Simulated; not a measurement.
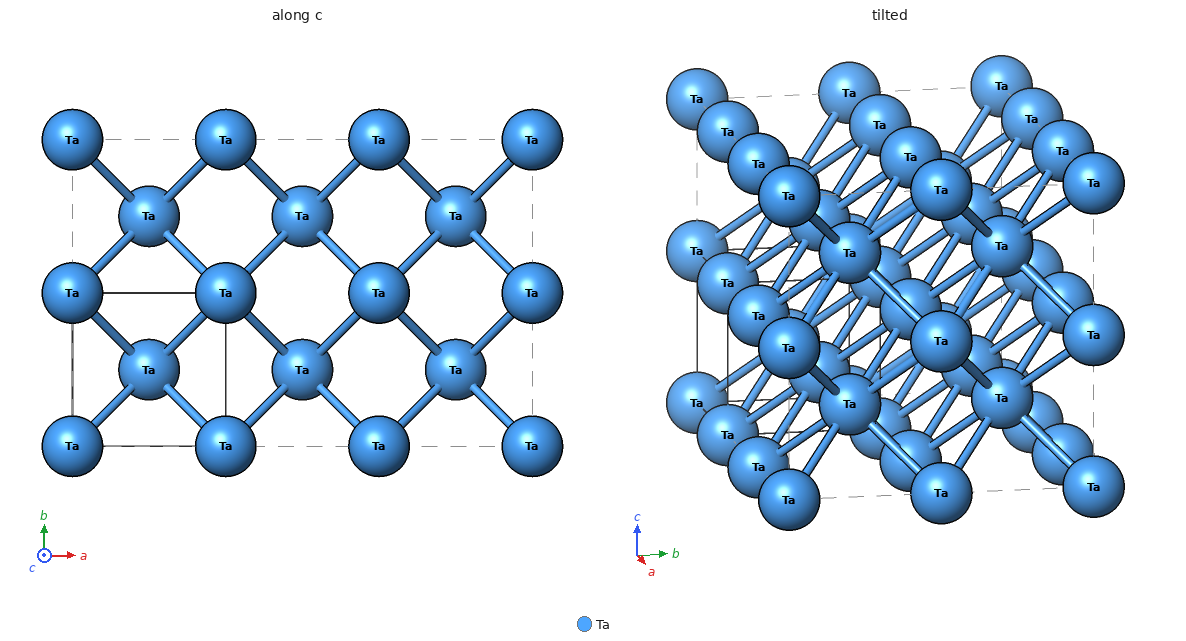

View along the c axis and slightly off an axis, drawn as a ball-and-stick model. 3×2×2 cells are drawn; the solid outline is the conventional unit cell.

Ta, space group Im-3m (No. 229), a = 3.28 Å, b = 3.28 Å, c = 3.28 Å, α = 90.00°, β = 90.00°, γ = 90.00°.

The calculation: DFT PBEsol, scalar-relativistic, plane waves, PAW, with 600 eV cutoff, k-points about 0.15 Å⁻¹ apart, Gaussian smearing of 0.05 eV, no spin polarisation.

**Does it come out as a metal, or with a gap?**

A metal: bands cross the Fermi level.

**What pressure does the calculation give for this cell?**

The computed pressure is 0.0 GPa, close to zero.

The structure comes from the standard structure of this element. The cell was then strained or its atoms displaced on purpose. A calculation with the program used it as input.

Run time: the PBEsol single point behind this took 1 s of wall time on 4 threads (processor not recorded). The program was a development build.
